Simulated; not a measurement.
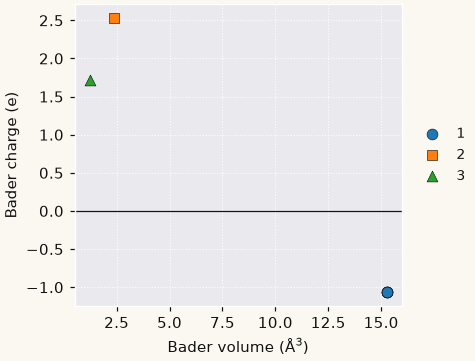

Bader charges of the atoms (positive: electrons lost), against the volumes of their basins.

System: BeAlO₄, space group I-4, 6 atoms in the cell, a structure borrowed from another compound.

Method: DFT with PBE, PAW plane waves, no spin polarisation, 8×8×8 k mesh, Fermi-Dirac smearing of 0.1 eV.

Q: Which number is which element?

A: 1 is O; 2 is Al; 3 is Be. The Bader charges are Al +2.53 e, Be +1.72 e and O −1.06 e.

The structure was built from a prototype or by substitution, so it need not be a known phase. The atoms aren't at rest in this cell (largest force 12.5 eV/Å), so the relaxed material can differ. The cell is at 78 GPa in this functional.

Cost: the run behind this (6 atoms in its input) took 78 s on one thread (processor not recorded). The program was a development build.
